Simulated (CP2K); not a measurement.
Consider 5-formylpyrimidine at its PBE geometry (Å).

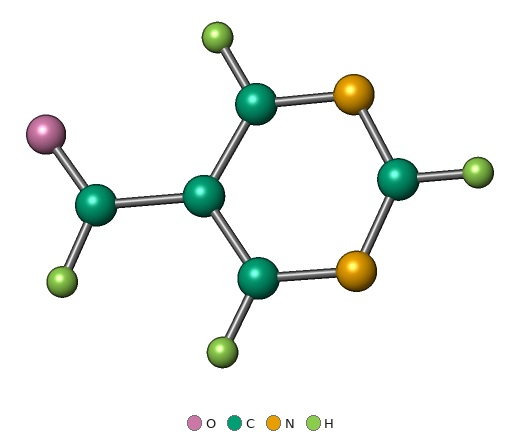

The molecule (oxygen pink, carbon teal, nitrogen orange, hydrogen green).

```xyz
12

O     2.6554   -1.0970   -0.4499
C     2.0249   -0.0565   -0.3161
C     0.5676   -0.0134   -0.0886
C    -0.1161    1.1950    0.0708
N    -1.4399    1.2497    0.2785
C    -2.0649    0.0603    0.3243
N    -1.5192   -1.1673    0.1861
C    -0.1991   -1.1879   -0.0218
H     2.5352    0.9366   -0.3631
H     0.4167    2.1508    0.0301
H    -3.1441    0.0900    0.4931
H     0.2833   -2.1604   -0.1435
```

Method: CP2K XAS_TDP, all-electron GAPW, PBEh(45%), aug-cc-pVDZ, TDA, no relativity.

Question: Predict the bright core excitations at the C K edge.

Leading lines: C2 281.51 eV, C3 281.15 eV, C4 281.34 eV and C6 281.68 eV. The leading line of an atom is its first one with 35 % of the strongest within 2.5 eV of its lowest line over the strength cut. 

The first six lines of each atom with a strength over 0.0015:

```
                     atom  energy (eV)  states  strength, one atom
C2 (bonded to C, O and H)       281.51       1              0.0613
                                286.52       1              0.0096
                                286.88       1              0.0177
                                287.92       1              0.0020
                                288.32       1              0.0019
                                288.41       1              0.0036
       C3 (bonded to 3 C)       281.15       1              0.0291
                                283.97       1              0.0228
                                286.46       1              0.0022
                                286.50       1              0.0018
                                286.76       1              0.0037
                                287.43       1              0.0019
C4 (bonded to C, N and H)       281.34       1              0.0606
                                286.08       1              0.0150
                                287.14       1              0.0035
                                287.52       1              0.0017
                                287.91       1              0.0021
                                288.89       1              0.0090
 C6 (bonded to 2 N and H)       281.68       1              0.0606
                                286.63       1              0.0058
                                286.64       1              0.0138
                                287.50       1              0.0034
                                288.00       1              0.0016
                                288.70       1              0.0021
```

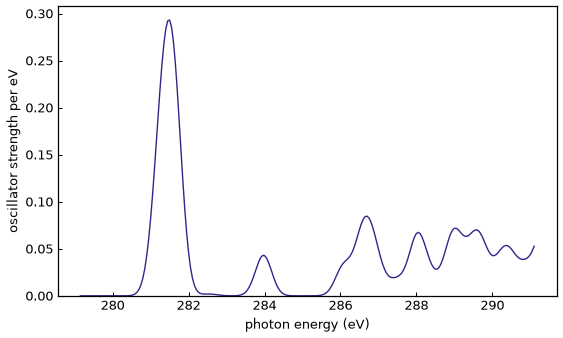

All atoms added, broadened by 0.5 eV.

Lines are vertical, at one geometry, with no vibrational structure. Without a correction of the core level, line positions, and the gaps between valence and Rydberg lines, follow the share of exact exchange. At this level such K lines come out 3 to 6 eV under measured ones. Atoms with the same bonds but other surroundings in this conformer are left out. These values hold no scalar relativity, about 0.1 eV for C 1s. Rydberg lines, and the discretised continuum above threshold, depend on the basis and the box.

Measured cost: 1.8 min on 2 threads of Arm Neoverse V2, shared host (CP2K, core-level spectrum, PBEh(45%), all-electron, C5H4N2O, 12 atoms, basis aug-cc-pVDZ).

[Banner, clock and machine lines of the logs are left out without a mark of their own.]

[Logs are printed without paths, hosts, clocks, repeated set-up lines and the standing remarks that a program may print on its own settings, such as how far it seeks lower states.]

[Hosts, paths, dates, database ids (printed as entryN), source tags and the programs' standing remarks are cut or masked in the printed files.]
